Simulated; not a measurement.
**WSCl4 (WSCl₄): geometry optimisation**

Aim: relax WSCl4 (WSCl₄) at this level.

Computed with an electronic-structure code. Level: RHF/def2-SVP.

2 further runs of the same task are left out: 2 set aside as unsound or not needed.

### 1 Where the work starts

6 atoms, charge 0, spin multiplicity 1.

Atoms are counted from 1 here; the program's logs count them from 0.

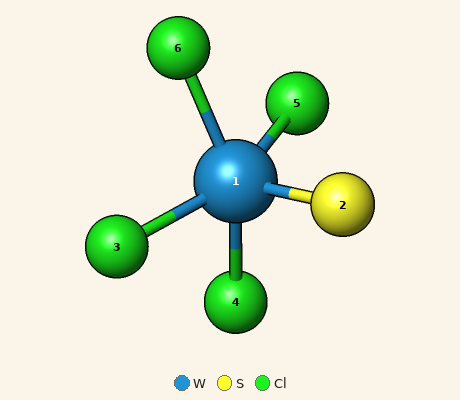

The starting geometry (tungsten blue, sulfur yellow, chlorine green); atoms are numbered from 1 in the order of the file.

As a file:

```
W    -0.00006   -0.00008    0.02352
S     0.00290   -0.00734    2.13993
Cl    2.24476    0.01372   -0.54402
Cl   -0.01233    2.24741   -0.53336
Cl   -2.24655   -0.00987   -0.53764
Cl    0.01130   -2.24383   -0.54843
```

### 2 Relaxation

input.yaml

```yaml
crystal:
  periodic: [false, false, false]
  atoms:
    - { symbol: W, position_ang: [-6.4e-05, -8.3e-05, 0.023518] }
    - { symbol: S, position_ang: [0.002904, -0.007344, 2.139929] }
    - { symbol: Cl, position_ang: [2.244756, 0.013717, -0.544017] }
    - { symbol: Cl, position_ang: [-0.012327, 2.247409, -0.533362] }
    - { symbol: Cl, position_ang: [-2.246555, -0.009867, -0.537641] }
    - { symbol: Cl, position_ang: [0.011296, -2.243832, -0.548426] }
basis:
  gaussian: { orbitals: def2-SVP }
hamiltonian:
  xc: hf
output:
  forces: true
relax:
  f_tol: 0.003
  max_steps: 120
```

The run is started by

```sh
> dft run input.yaml --threads 1 --pin off --max-ram 2560MiB --backend cpu --events-out ev --progress --plain --runs-dir out
```

What it wrote, cut to the lines that bear on the results:

```text
Warning: RAYON_NUM_THREADS=1 ignored (pool sized by the plan → 1); use --threads N
[...]
Functional definition: HF
[...]
1211 factors; integrals over basis functions are off by at most 8.5e-5 eV
[...]
mean field -62623.44893859 eV, -2301.3693007949 hartree, gradient 1.9e-5 eV, S^2 0.000000; 0 other end points of the search recorded, 0 dependent functions left out
[...]
reference -62623.44893859 eV, -2301.3693007949 hartree; 49, 49 occupied and 73, 73 virtual orbitals, 1211 factors
relax step   1: F+E_penalty+E_count = -62623.44893859 eV  Δ(F+E_penalty+E_count) = +0.000e0 eV  max|allowed force component| = 2.578e0 eV/Å  Δτ_max = 0.0000 Å  (49 SCF iters, accepted)
[...]
relax step   5: F+E_penalty+E_count = -62623.52657992 eV  Δ(F+E_penalty+E_count) = -6.850e-4 eV  max|allowed force component| = 3.141e-2 eV/Å  Δτ_max = 0.0074 Å  (48 SCF iters, accepted)
[...]
relax step   6: F+E_penalty+E_count = -62623.52658932 eV  Δ(F+E_penalty+E_count) = -9.401e-6 eV  max|allowed force component| = 3.796e-4 eV/Å  Δτ_max = 0.0005 Å  (36 SCF iters, accepted)
1211 factors; integrals over basis functions are off by at most 8.7e-5 eV
[...]
mean field -62623.52658932 eV, -2301.3721544066 hartree, gradient 1.4e-5 eV, S^2 0.000000; 1 other end points of the search recorded, 0 dependent functions left out
[...]
reference -62623.52658932 eV, -2301.3721544066 hartree; 49, 49 occupied and 73, 73 virtual orbitals, 1211 factors
Total energy: -62623.52658932 eV, -2301.3721544066 hartree
Atom 0 at     0.000080    -0.000188     0.055666 Å, force    -0.000013    -0.000004    -0.000380 eV/Å
Atom 1 at     0.002966    -0.007135     2.111910 Å, force     0.000005     0.000005     0.000254 eV/Å
Atom 2 at     2.237078     0.013602    -0.544991 Å, force    -0.000010    -0.000038     0.000030 eV/Å
Atom 3 at    -0.012509     2.239653    -0.534325 Å, force    -0.000038    -0.000010     0.000037 eV/Å
Atom 4 at    -2.238596    -0.009941    -0.538785 Å, force     0.000018     0.000038     0.000027 eV/Å
Atom 5 at     0.010991    -2.235992    -0.549474 Å, force     0.000038     0.000009     0.000032 eV/Å
Dipole moment:     0.000480    -0.001153     0.341399 e Å
```

Run time: 33 s. Hardware: 1 thread of Arm Neoverse V2, shared host; peak memory 0.37 GiB.

Step by step: (the energy doesn't fall at every step)

| step | energy from step 1 (eV) | largest force component (eV/Å) |
| --- | --- | --- |
| 1 | 0.0000 | 2.5781 |
| 2 | 0.0097 | 3.1018 |
| 3 | -0.0766 | 0.2874 |
| 4 | -0.0770 | 0.2335 |
| 5 | -0.0776 | 0.0314 |
| 6 | -0.0776 | 0.0004 |

Close pairs (by a distance rule), those that changed most:

| bond | before (Å) | after (Å) | change (Å) |
| --- | --- | --- | --- |
| W1–S2 | 2.116 | 2.056 | -0.060 |
| W1–Cl4 | 2.315 | 2.316 | +0.001 |
| W1–Cl3 | 2.315 | 2.316 | +0.001 |
| W1–Cl6 | 2.316 | 2.316 | +0.001 |
| W1–Cl5 | 2.316 | 2.316 | +0.001 |

### 3 What came out

```
             quantity      value
        energy gained  0.0776 eV
root mean square move    0.019 Å
        dipole moment     1.64 D
```

Bond lengths: W1–S2 2.056 Å, W1–Cl3 2.316 Å, W1–Cl4 2.316 Å, W1–Cl5 2.316 Å, W1–Cl6 2.316 Å. Angles: S2–W1–Cl3 105.0°, S2–W1–Cl4 105.0°, S2–W1–Cl5 105.0°, S2–W1–Cl6 105.0°, Cl3–W1–Cl4 86.2°, Cl3–W1–Cl5 150.1°, Cl3–W1–Cl6 86.2°, Cl4–W1–Cl5 86.2°, Cl4–W1–Cl6 150.1°, Cl5–W1–Cl6 86.2°. No frequencies were computed here.
